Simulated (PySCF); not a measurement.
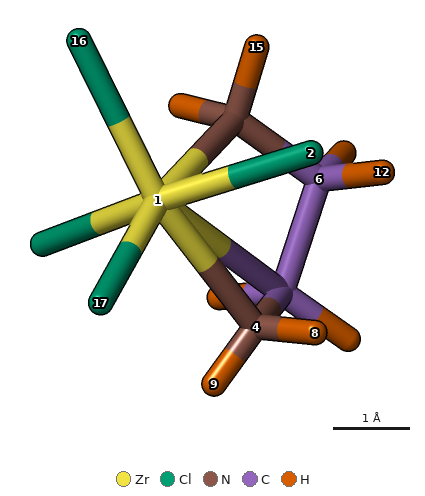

Figure 1. The structure as given in the input (stick view, seen at a tilt; atoms are numbered from 1 in the order of the input). Sticks mark near contacts.

Geometry relaxation, with input and output: C₂H₈Cl₄N₂Zr

C₂H₈Cl₄N₂Zr (ZrCl4(en)), computed with PBE0-D3(BJ)/def2-SVP geometry optimisation, gas phase (PySCF 2.14.0).

Input:
```
{"job": {"xc": "PBE0", "basis": "def2-SVP", "d3": "d3bj", "grid": 1, "maxiter": 30, "shake": 0.03, "kind": "geom"}, "charge": 0, "multiplicity": 1}
Zr    -1.099560    -1.236200     0.013030
Cl    -0.884320    -0.818770     2.301790
Cl    -0.872180    -0.875170    -2.334060
N      1.180300    -0.920610     0.014530
C      1.399580     0.430290    -0.397020
C      0.442730     1.421810     0.354580
N     -0.895880     1.076250    -0.023950
H      1.449070    -1.107750     0.963670
H      1.494640    -1.587420    -0.560410
H      2.439680     0.705590    -0.094670
H      1.225100     0.527850    -1.421700
H      0.560140     1.254780     1.464590
H      0.634000     2.476360     0.090010
H     -1.176710     1.415540    -0.955360
H     -1.612250     1.466340     0.624110
Cl    -3.442920    -0.821830    -0.009080
Cl    -0.869950    -3.407660     0.030170
```

The first line tells a small driver script what to run in PySCF; the rest is the geometry in Å.

Run on 1 CPU thread, shared host.

Run as:
```bash
OMP_NUM_THREADS=1 python <driver script> task.json out
```

Log:
```
step   0  E = -2077.20490828  max force = 0.076348
step   1  E = -2077.24203049  max force = 0.019835
step   2  E = -2077.24475577  max force = 0.004730
step   3  E = -2077.24154728  max force = 0.012288
step   4  E = -2077.24533685  max force = 0.003960
step   5  E = -2077.24592991  max force = 0.001747
step   6  E = -2077.24605459  max force = 0.001244
step   7  E = -2077.24616620  max force = 0.000767
step   8  E = -2077.24621262  max force = 0.000680
step   9  E = -2077.24622543  max force = 0.000396
optimisation converged
```

Trajectory as extended XYZ (Å, eV, eV/Å), 10 frames, from step=0 to step=9:
```
17
Properties=species:S:1:pos:R:3:forces:R:3 step=0 energy=-56523.62460
Zr   -1.0996   -1.2362    0.0130   -2.4628   2.1663  -0.6269
Cl   -0.8843   -0.8188    2.3018    0.3051   0.1561   1.5206
Cl   -0.8722   -0.8752   -2.3341    0.3058   0.0311  -0.8443
N     1.1803   -0.9206    0.0145   -2.6204   2.7038   2.5974
C     1.3996    0.4303   -0.3970    1.4390   1.9732   3.1153
C     0.4427    1.4218    0.3546    1.1213  -0.5506   0.0312
N    -0.8959    1.0762   -0.0239   -1.8515   0.7490   0.3688
H     1.4491   -1.1078    0.9637    0.3767  -0.0978   0.6060
H     1.4946   -1.5874   -0.5604    2.0082  -3.2721  -3.1099
H     2.4397    0.7056   -0.0947   -0.3061   0.2443  -0.6930
H     1.2251    0.5279   -1.4217   -0.0328   0.0932  -2.1432
H     0.5601    1.2548    1.4646   -0.1387   0.3576  -0.8906
H     0.6340    2.4764    0.0900    0.5502  -0.1288   0.1740
H    -1.1767    1.4155   -0.9554    0.3827  -0.1802   0.2433
H    -1.6122    1.4663    0.6241    0.6422  -0.3600  -0.3913
Cl   -3.4429   -0.8218   -0.0091   -0.2876   0.0409   0.0064
Cl   -0.8700   -3.4077    0.0302    0.5687  -3.9260   0.0363
17
Properties=species:S:1:pos:R:3:forces:R:3 step=1 energy=-56524.63475
Zr   -1.2005   -1.2850    0.0214   -1.0199   0.1301  -0.2316
Cl   -0.9022   -0.9243    2.3944    0.1251   0.0860   0.0423
Cl   -0.8984   -0.9166   -2.3671    0.1579  -0.0550   0.0716
N     1.1570   -0.8749    0.0277   -0.9488   0.2274  -0.0248
C     1.4396    0.4980   -0.3790    0.2630   0.5208   0.9593
C     0.4836    1.4536    0.3443    0.1066  -0.3674  -0.3683
N    -0.8872    1.0973   -0.0199   -0.4066   0.0460   0.2604
H     1.4283   -1.0663    0.9895    0.2241  -0.0714   0.0478
H     1.5295   -1.5734   -0.6000    0.4357  -0.2042  -0.1922
H     2.4685    0.7874   -0.0936   -0.0093  -0.0137  -0.3563
H     1.2887    0.5889   -1.4554    0.1359  -0.0795  -0.2976
H     0.5878    1.3077    1.4318   -0.0208   0.1726  -0.0543
H     0.7246    2.4957    0.0789    0.0678   0.0115   0.1250
H    -1.1471    1.4315   -0.9502    0.1636  -0.1076  -0.0502
H    -1.5771    1.5005    0.6201    0.1701  -0.0274   0.0441
Cl   -3.5664   -0.9073   -0.0242    0.3349   0.0520   0.0421
Cl   -0.9571   -3.6136    0.0414    0.2207  -0.3202  -0.0176
17
Properties=species:S:1:pos:R:3:forces:R:3 step=2 energy=-56524.70891
Zr   -1.2419   -1.2915    0.0043   -0.2281  -0.1095  -0.1694
Cl   -0.8141   -0.8723    2.3532   -0.1066  -0.0420   0.2260
Cl   -0.8960   -0.9904   -2.3807    0.1199   0.0822   0.1113
N     1.1225   -0.8655    0.0284   -0.1927  -0.0654  -0.2432
C     1.4419    0.5114   -0.3565   -0.1330   0.0230   0.1866
C     0.4755    1.4504    0.3484    0.0210  -0.0233  -0.1775
N    -0.9038    1.0896   -0.0007    0.0438  -0.0177  -0.0392
H     1.4081   -1.0623    0.9886    0.0728  -0.0740  -0.0416
H     1.5433   -1.5507   -0.6005    0.1480   0.0616   0.0749
H     2.4761    0.7904   -0.0962    0.0399  -0.0227  -0.0834
H     1.3148    0.5864   -1.4462    0.0596   0.0277  -0.0205
H     0.5747    1.3253    1.4354    0.0249   0.0708   0.0472
H     0.7198    2.4938    0.0918   -0.0417   0.0420   0.0315
H    -1.1543    1.4201   -0.9338    0.0364  -0.0207  -0.0545
H    -1.5747    1.4991    0.6503    0.0440   0.0160   0.0336
Cl   -3.5732   -0.8987   -0.0532   -0.0349   0.0928   0.0749
Cl   -0.9472   -3.6355    0.0277    0.1268  -0.0408   0.0433
17
Properties=species:S:1:pos:R:3:forces:R:3 step=3 energy=-56524.62160
Zr   -1.2825   -1.3034    0.0415    0.5408  -0.2988   0.3138
Cl   -1.0304   -1.0104    2.4536    0.1963   0.1417  -0.3852
Cl   -0.7063   -0.8791   -2.2638   -0.3240  -0.1249  -0.6319
N     1.0909   -0.8646   -0.0043    0.5813  -0.1818   0.2830
C     1.4374    0.5203   -0.3610   -0.2950  -0.3627  -0.6097
C     0.4740    1.4544    0.3270   -0.1357   0.2011   0.1074
N    -0.9123    1.0762    0.0049    0.4050   0.0031   0.0680
H     1.4309   -1.0851    0.9362    0.0116  -0.0155  -0.0142
H     1.5607   -1.5130   -0.6532   -0.3224   0.1615   0.3013
H     2.4846    0.7827   -0.1577    0.0803  -0.0187   0.2710
H     1.3150    0.5792   -1.4615   -0.0327   0.1344   0.2857
H     0.5787    1.3813    1.4161    0.0730  -0.0760   0.1617
H     0.7098    2.4965    0.0554   -0.1026   0.0360  -0.0461
H    -1.1378    1.3713   -0.9460   -0.1601  -0.0370   0.0242
H    -1.5677    1.5153    0.6473   -0.0850   0.1196   0.0359
Cl   -3.5764   -0.8653   -0.0203   -0.4379   0.1108  -0.1139
Cl   -0.8973   -3.6568    0.0459    0.0071   0.2070  -0.0508
17
Properties=species:S:1:pos:R:3:forces:R:3 step=4 energy=-56524.72472
Zr   -1.2565   -1.2962    0.0250    0.0441  -0.1616   0.0769
Cl   -0.9183   -0.9491    2.4107    0.0600   0.0739  -0.1537
Cl   -0.8095   -0.9237   -2.3260   -0.0746  -0.0502  -0.2036
N     1.1122   -0.8682    0.0150   -0.0067  -0.0623  -0.0157
C     1.4366    0.5127   -0.3623   -0.1123  -0.1052  -0.0732
C     0.4760    1.4539    0.3375   -0.0592  -0.0055  -0.0803
N    -0.9042    1.0848   -0.0050    0.1363   0.0135   0.0697
H     1.4182   -1.0751    0.9680    0.0732  -0.0405  -0.0366
H     1.5484   -1.5395   -0.6244   -0.0302   0.1074   0.1767
H     2.4764    0.7858   -0.1247    0.0578  -0.0211   0.0306
H     1.3064    0.5815   -1.4558    0.0362   0.0542   0.1137
H     0.5756    1.3505    1.4264    0.0495   0.0119   0.0786
H     0.7184    2.4959    0.0717   -0.0600   0.0309   0.0134
H    -1.1421    1.4004   -0.9467   -0.0338  -0.0554  -0.0098
H    -1.5729    1.5067    0.6383   -0.0034   0.0668   0.0443
Cl   -3.5747   -0.8777   -0.0283   -0.1512   0.0837  -0.0141
Cl   -0.9185   -3.6431    0.0409    0.0743   0.0594  -0.0169
17
Properties=species:S:1:pos:R:3:forces:R:3 step=5 energy=-56524.74086
Zr   -1.2606   -1.2994    0.0117   -0.0645  -0.0507  -0.0125
Cl   -0.9040   -0.8989    2.3852    0.0192  -0.0222  -0.0599
Cl   -0.8521   -0.9549   -2.3590   -0.0219   0.0132   0.0208
N     1.1110   -0.8744    0.0159   -0.0405  -0.0114  -0.0246
C     1.4379    0.5081   -0.3535   -0.0339  -0.0373  -0.0551
C     0.4764    1.4524    0.3421   -0.0215  -0.0050   0.0043
N    -0.9028    1.0842   -0.0004    0.0898  -0.0246   0.0228
H     1.4186   -1.0843    0.9675    0.0200  -0.0206  -0.0104
H     1.5599   -1.5405   -0.6162   -0.0131   0.0496   0.0642
H     2.4793    0.7749   -0.1095    0.0075  -0.0094   0.0242
H     1.3177    0.5864   -1.4456    0.0137   0.0239   0.0353
H     0.5787    1.3511    1.4332    0.0094   0.0094   0.0007
H     0.7114    2.4973    0.0790   -0.0087  -0.0063  -0.0131
H    -1.1447    1.3990   -0.9416   -0.0137  -0.0177  -0.0077
H    -1.5661    1.5093    0.6479   -0.0091   0.0072  -0.0086
Cl   -3.5888   -0.8684   -0.0272    0.0071   0.0413   0.0015
Cl   -0.9003   -3.6425    0.0309    0.0602   0.0606   0.0180
17
Properties=species:S:1:pos:R:3:forces:R:3 step=6 energy=-56524.74425
Zr   -1.2689   -1.2946    0.0079   -0.0417  -0.0439  -0.0288
Cl   -0.8682   -0.9220    2.3752   -0.0531   0.0266   0.0125
Cl   -0.8760   -0.9414   -2.3638    0.0031  -0.0003   0.0276
N     1.1009   -0.8792    0.0188   -0.0009   0.0331  -0.0509
C     1.4362    0.5020   -0.3471    0.0347  -0.0173  -0.0364
C     0.4760    1.4526    0.3392   -0.0111   0.0072   0.0498
N    -0.9023    1.0851   -0.0040    0.0440  -0.0219   0.0640
H     1.4089   -1.0949    0.9691   -0.0158   0.0045  -0.0001
H     1.5565   -1.5415   -0.6098   -0.0063  -0.0093  -0.0072
H     2.4783    0.7614   -0.0951   -0.0146  -0.0007   0.0191
H     1.3261    0.5855   -1.4387    0.0081  -0.0008  -0.0066
H     0.5766    1.3589    1.4316   -0.0022   0.0051  -0.0159
H     0.7116    2.4961    0.0710    0.0062  -0.0129  -0.0216
H    -1.1461    1.3939   -0.9470    0.0037  -0.0103   0.0017
H    -1.5634    1.5156    0.6433   -0.0193  -0.0021  -0.0260
Cl   -3.5972   -0.8473   -0.0228    0.0282   0.0273   0.0263
Cl   -0.8777   -3.6308    0.0324    0.0369   0.0157  -0.0076
17
Properties=species:S:1:pos:R:3:forces:R:3 step=7 energy=-56524.74729
Zr   -1.2751   -1.2926    0.0062   -0.0366  -0.0022  -0.0125
Cl   -0.8958   -0.8987    2.3716   -0.0110  -0.0111   0.0357
Cl   -0.8930   -0.9345   -2.3654    0.0035   0.0035   0.0147
N     1.0942   -0.8843    0.0133    0.0342   0.0287  -0.0199
C     1.4383    0.4958   -0.3468    0.0395  -0.0040  -0.0195
C     0.4807    1.4480    0.3399   -0.0145   0.0289   0.0361
N    -0.8979    1.0810   -0.0007    0.0354  -0.0041   0.0210
H     1.4035   -1.1041    0.9624   -0.0285   0.0108   0.0066
H     1.5527   -1.5452   -0.6141   -0.0230  -0.0308  -0.0278
H     2.4806    0.7486   -0.0890   -0.0156   0.0004   0.0175
H     1.3347    0.5865   -1.4383   -0.0034  -0.0138  -0.0126
H     0.5828    1.3588    1.4323   -0.0025  -0.0057  -0.0080
H     0.7174    2.4900    0.0676    0.0013  -0.0029  -0.0183
H    -1.1413    1.3848   -0.9454    0.0073   0.0058  -0.0044
H    -1.5593    1.5151    0.6437   -0.0183  -0.0091  -0.0155
Cl   -3.5999   -0.8267   -0.0064    0.0079   0.0115   0.0065
Cl   -0.8511   -3.6231    0.0292    0.0244  -0.0062   0.0005
17
Properties=species:S:1:pos:R:3:forces:R:3 step=8 energy=-56524.74855
Zr   -1.2799   -1.2887    0.0080   -0.0294   0.0154   0.0083
Cl   -0.9074   -0.8987    2.3760    0.0067  -0.0073   0.0124
Cl   -0.9033   -0.9244   -2.3633   -0.0015  -0.0060   0.0011
N     1.0884   -0.8882    0.0090    0.0231   0.0349   0.0068
C     1.4404    0.4906   -0.3481    0.0162   0.0036   0.0045
C     0.4854    1.4471    0.3392   -0.0024   0.0054   0.0045
N    -0.8935    1.0815    0.0004    0.0095  -0.0010   0.0031
H     1.3949   -1.1108    0.9583   -0.0186   0.0033   0.0053
H     1.5403   -1.5529   -0.6192   -0.0188  -0.0197  -0.0205
H     2.4824    0.7383   -0.0851   -0.0051  -0.0005   0.0066
H     1.3401    0.5827   -1.4399   -0.0029  -0.0042  -0.0078
H     0.5882    1.3606    1.4315    0.0043  -0.0060  -0.0039
H     0.7236    2.4874    0.0616    0.0020  -0.0028  -0.0057
H    -1.1355    1.3822   -0.9458    0.0060   0.0028  -0.0016
H    -1.5570    1.5177    0.6413   -0.0055  -0.0047  -0.0050
Cl   -3.6025   -0.8097    0.0068    0.0026   0.0035  -0.0029
Cl   -0.8333   -3.6153    0.0296    0.0139  -0.0165  -0.0049
17
Properties=species:S:1:pos:R:3:forces:R:3 step=9 energy=-56524.74890
Zr   -1.2855   -1.2843    0.0106   -0.0069   0.0135   0.0203
Cl   -0.9085   -0.8993    2.3796    0.0047  -0.0012  -0.0006
Cl   -0.9143   -0.9204   -2.3612   -0.0030  -0.0071  -0.0056
N     1.0820   -0.8900    0.0061    0.0181   0.0193   0.0068
C     1.4425    0.4866   -0.3495   -0.0006  -0.0096   0.0043
C     0.4907    1.4463    0.3379   -0.0005   0.0038  -0.0051
N    -0.8890    1.0828    0.0011   -0.0035  -0.0003  -0.0087
H     1.3845   -1.1155    0.9560   -0.0055  -0.0033   0.0009
H     1.5255   -1.5595   -0.6234   -0.0110  -0.0053  -0.0051
H     2.4846    0.7290   -0.0827    0.0019  -0.0015  -0.0018
H     1.3445    0.5797   -1.4415    0.0009  -0.0003  -0.0019
H     0.5955    1.3610    1.4300    0.0018  -0.0017   0.0015
H     0.7311    2.4850    0.0566   -0.0017   0.0016   0.0043
H    -1.1297    1.3815   -0.9460    0.0022   0.0009   0.0001
H    -1.5531    1.5213    0.6398    0.0023   0.0019   0.0021
Cl   -3.6061   -0.7958    0.0163   -0.0031   0.0014  -0.0039
Cl   -0.8232   -3.6091    0.0305    0.0039  -0.0120  -0.0077
```

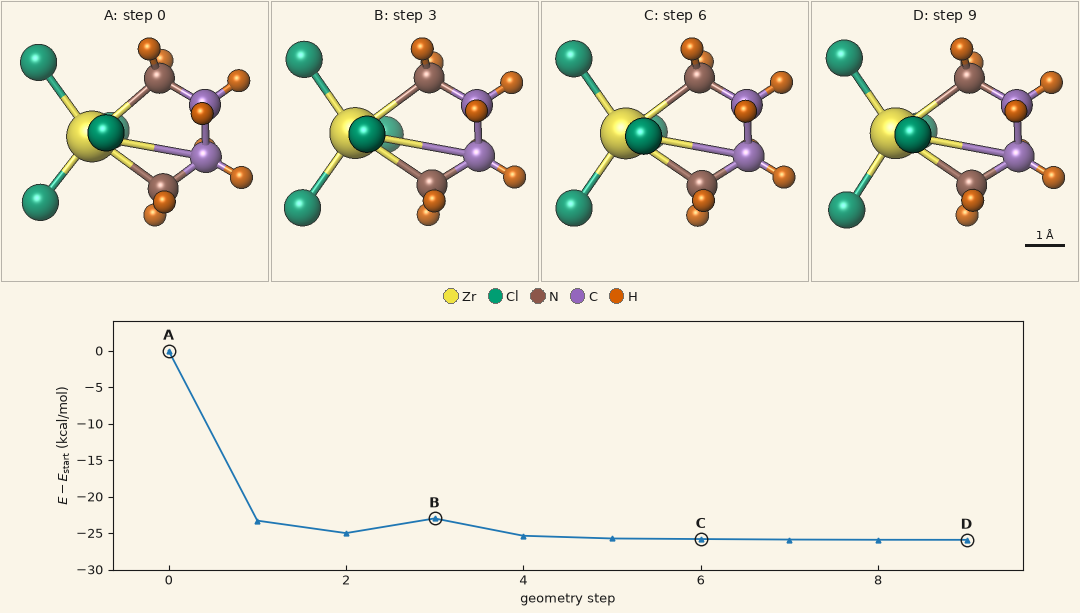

Figure 2. Frames of the relaxation (ball-and-stick view, seen on its broad side) above the curves, on which the letters mark them (steps are counted from 0).

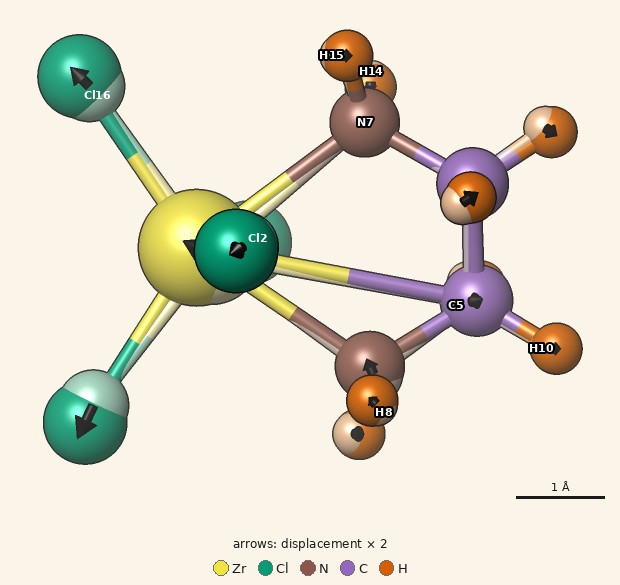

Figure 3. Start (faint) and end (solid) with the displacements as black arrows, magnified 2 times (ball-and-stick view, seen on its broad side). The two geometries are laid on each other by the best rigid fit. The energy falls by 25.9 kcal/mol in 9 geometry steps. Largest force component: 3.9 eV/Å at the start, 0.02 eV/Å at the end. The atom that moves furthest after the best rigid fit is Cl17 (0.22 Å). By element the largest moves are Cl 0.22 Å, Zr 0.19 Å, H 0.13 Å, N 0.10 Å, C 0.09 Å. Among the contacts that change: Zr1–C5 3.032 → 3.272 Å, Zr1–Cl17 2.184 → 2.370 Å, Zr1–N4 2.302 → 2.400 Å, Zr1–Cl2 2.336 → 2.429 Å. Among the angles that change: Zr1–N4–C5 106.3° → 113.4°, H10–C5–H11 113.5° → 107.8°, C5–N4–H9 116.5° → 111.1°. (Atoms are counted from 1 in the order of the input.)

Key numbers:

- outcome: converged
- total energy: −2077.246225 hartree
- dipole moment: 8.47 D
- point group: C2
- wall time: 5.7 min
- peak memory: 1.2 GiB

Hardware: one thread of Arm Neoverse V1. The machine was shared with other jobs.
